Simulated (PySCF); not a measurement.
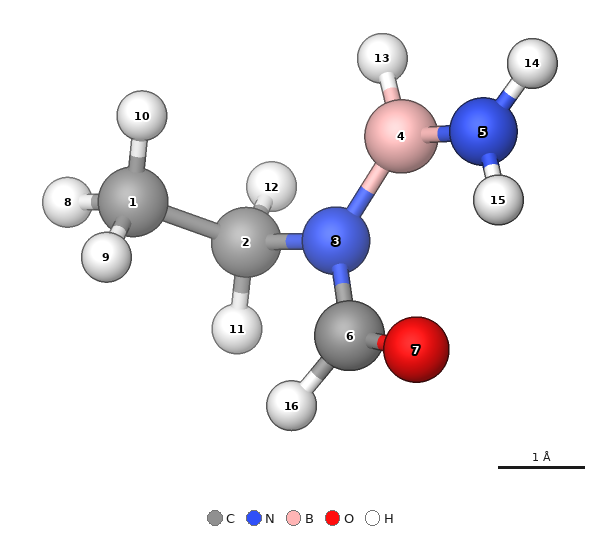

*The structure (ball-and-stick view, seen at a tilt; atoms are numbered from 1 in the order of the input).*

Bond lengths as drawn: B–H 1.17 Å, B–N 1.38 to 1.46 Å, C–C 1.53 Å, C–H 1.09 to 1.11 Å, C–N 1.35 to 1.45 Å, C–O 1.21 Å and H–N 1.00 to 1.01 Å.

**Run report: C3H9BN2O, excited-state calculation**

The run: excited-state calculation of C3H9BN2O. Method and program: TDDFT B3LYP/def2-SVPD, vertical, gas phase, core orbitals frozen in the response (PySCF 2.14.0).

The geometry comes from this level: GFN2-xTB. It belongs to a series of runs on one base structure; here: H on C replaced by CH3.

Input
```
{"job": {"kind": "uv", "xc": "B3LYP", "basis": "def2-SVPD", "nstates": 8, "ntriplets": 3}, "charge": 0, "multiplicity": 1}
C     -0.718045     1.967958    -0.160635
C     -0.656528     0.663706    -0.952941
N     -0.128317    -0.422860    -0.144956
B      1.317011    -0.634706    -0.086401
N      1.841275    -1.621321     0.716015
C     -1.015882    -1.139999     0.574304
O     -0.770228    -2.047265     1.338656
H     -1.099690     2.770061    -0.787380
H     -1.369772     1.856557     0.703318
H      0.275186     2.236218     0.190580
H     -1.658573     0.398349    -1.306452
H     -0.009423     0.791823    -1.822332
H      2.001076     0.050010    -0.745658
H      2.818935    -1.834278     0.799561
H      1.231422    -2.201019     1.274659
H     -2.066047    -0.824289     0.398251
```

The first line tells a small driver script what to run in PySCF; the rest is the geometry in Å.

Launched with:
```bash
OMP_NUM_THREADS=1 python <driver script> task.json out
```

Log
```
coarse grid: 13136 points
cycle   1  E = -328.9762147395  dE =  8.842e-01  |g| = 8.849e-01  |ddm| = 6.818e+00
cycle   2  E = -328.3751221251  dE =  6.011e-01  |g| = 1.921e+00  |ddm| = 4.706e+00
cycle   3  E = -329.1222009643  dE = -7.471e-01  |g| = 2.778e-01  |ddm| = 3.837e+00
cycle   4  E = -329.1382104209  dE = -1.601e-02  |g| = 1.024e-01  |ddm| = 4.316e-01
cycle   5  E = -329.1403147342  dE = -2.104e-03  |g| = 2.652e-02  |ddm| = 1.443e-01
cycle   6  E = -329.1404741675  dE = -1.594e-04  |g| = 6.088e-03  |ddm| = 4.757e-02
cycle   7  E = -329.1404821026  dE = -7.935e-06  |g| = 1.511e-03  |ddm| = 1.071e-02
final grid: 126376 points
cycle   8  E = -329.1978755154  dE = -4.493e-05  |g| = 8.465e-03  |ddm| = 1.736e-01
cycle   9  E = -329.1978416896  dE =  3.383e-05  |g| = 1.534e-02  |ddm| = 2.596e-02
cycle  10  E = -329.1978902707  dE = -4.858e-05  |g| = 2.577e-03  |ddm| = 1.744e-02
cycle  11  E = -329.1978916373  dE = -1.367e-06  |g| = 2.720e-04  |ddm| = 3.036e-03
cycle  12  E = -329.1978916473  dE = -1.003e-08  |g| = 1.644e-04  |ddm| = 4.754e-04
cycle  13  E = -329.1978916535  dE = -6.200e-09  |g| = 2.906e-05  |ddm| = 2.287e-04
cycle  14  E = -329.1978916537  dE = -1.801e-10  |g| = 1.104e-05  |ddm| = 7.454e-05
```

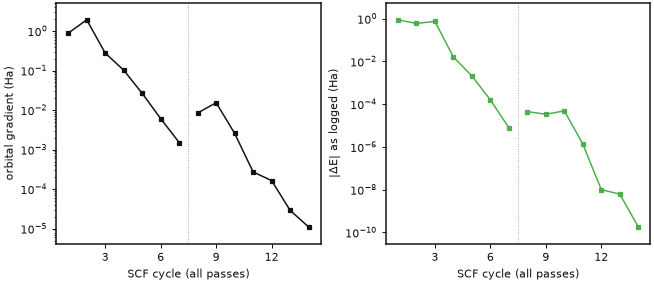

*Convergence of the self-consistent field: orbital gradient and size of the energy change against the SCF cycle. The dotted line marks the change from a coarse to the final integration grid.*

The first 7 cycles use a coarse grid, the final grid takes over at cycle 8, and the field converges after 14 cycles in all.

```
converged SCF energy = -329.1978916537

Static polarisability (au): isotropic 70.927, principal 54.837 73.477 84.469

Singlet excitations
state   eV       nm        f      main configurations
  1   5.1362    241.4   0.00185   H-1->L 0.91
  2   6.0322    205.5   0.11560   H->L 0.91
  3   6.6816    185.6   0.01470   H->L+1 0.95
  4   6.9314    178.9   0.00138   H-1->L+1 0.93
  5   7.0219    176.6   0.02181   H->L+2 0.92
  6   7.1860    172.5   0.01248   H-2->L 0.50, H->L+3 0.36, H-1->L+2 0.08
  7   7.2301    171.5   0.03624   H-1->L+2 0.78, H->L+3 0.09, H-1->L+3 0.09
  8   7.3044    169.7   0.00864   H-1->L+3 0.77, H-1->L+2 0.10

Triplet excitations (Tamm-Dancoff, eV): 4.6854 4.8229 5.9494
```

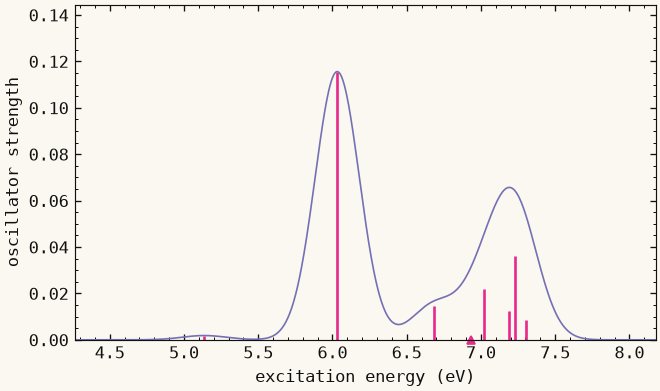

*Computed excitations as sticks (degenerate states added up, dark ones marked on the axis), with a Gaussian envelope of 0.35 eV full width at half maximum, scaled to the tallest.*

Of the 8 states the lowest lies at 5.14 eV (f = 0.002); the strongest line is at 6.03 eV, or 206 nm (f = 0.116).

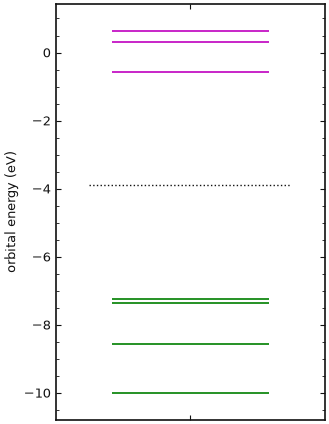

*Orbital energies near the frontier; the dotted line parts filled from empty levels, and levels within 0.02 eV of each other stand side by side.*

Highest filled −7.23 eV, lowest empty −0.58 eV, 6.65 eV apart.

Summary

```csv
quantity,value
outcome,converged
total energy,−329.197892 hartree
HOMO,−7.23 eV
LUMO,−0.58 eV
dipole moment,2.61 D
mean polarisability,70.93 a.u.
lowest singlet excitation,5.14 eV
hardware,"1 CPU thread, shared host"
wall time,67 s
peak memory,0.85 GiB
```

Hardware: one thread of Arm Neoverse N1. The machine was shared with other jobs.
